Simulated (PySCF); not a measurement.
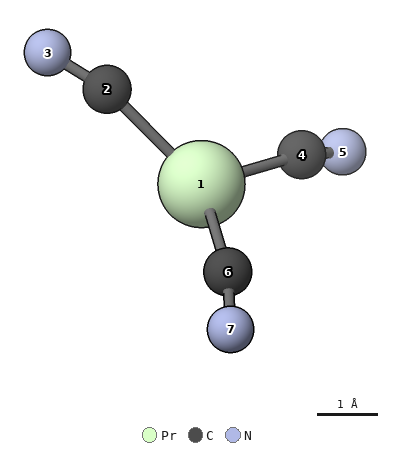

PrC3N3 (charge +1), before the relaxation. Style: ball-and-stick. Shown from a free direction.

The start is a saddle point found before, displaced along its imaginary mode.

Theory: PySCF 2.14.0, RKS PBE0, Pr lcecp-2-SVP with ECP47, C def2-SVP, N def2-SVP; non-relativistic Hamiltonian with scalar-relativistic core potentials; density fitting.

Input
```
mol = gto.M(atom='''
Pr     0.00000    -0.00000     0.08884
C      2.26490    -0.00004    -0.25000
N      3.43476    -0.00007    -0.08375
C     -1.13241     1.96148    -0.25000
N     -1.71732     2.97462    -0.08375
C     -1.13249    -1.96144    -0.25000
N     -1.71743    -2.97455    -0.08375''',
    basis={'Pr': 'lcecp-2-SVP', 'C': 'def2-SVP', 'N': 'def2-SVP'},
    ecp={'Pr': 'lcecp-2-SVP'},
    charge=1, spin=0)
mf = dft.RKS(mol, xc='PBE0')
mf.grids.atom_grid = (50, 194)  # f atoms: at least (60, 302), unpruned
mf = mf.density_fit()  # Pr AutoAux, C def2-universal-JKFIT, N def2-universal-JKFIT
mf.conv_tol = 1e-08; mf.max_cycle = 55
mf.kernel(dm0)
# quasi-Newton relaxation in Cartesian coordinates to a largest gradient under 0.00045 Eh/bohr, steps kept in the point group
```

Command:
```bash
OMP_NUM_THREADS=2 python run.py
```

Question: What does the optimiser find from here?

Answer: The energy falls by 4.51 kcal/mol in 17 geometry steps. Largest force component: 1.3 eV/Å at the start, 0.019 eV/Å at the end. Pr1 moves most after the best rigid fit: 0.71 Å. By element the largest moves are Pr 0.71 Å, N 0.51 Å, C 0.27 Å. Some distances before and after: Pr1–C2 2.290 → 2.254 Å, C2–N3 1.182 → 1.171 Å. Among the angles between lasting bonds that change: Pr1–C4–N5 163.4° → 179.2°, C2–Pr1–C4 117.9° → 106.4°.

The structure at the end:

```xyz
7

Pr    0.0000    0.0000    0.8034
C     2.0835    0.0000   -0.0556
N     3.1596   -0.0001   -0.5163
C    -1.0417    1.8044   -0.0556
N    -1.5797    2.7363   -0.5163
C    -1.0418   -1.8044   -0.0556
N    -1.5798   -2.7363   -0.5163
```

The end point in the same view:

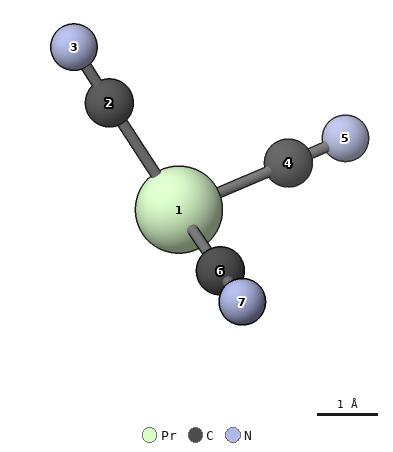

Timing: the PySCF run behind this (7 atoms in its input) took 1.8 min of wall time on 2 threads of Arm Neoverse V1. The host was shared with other jobs, which can slow a run.
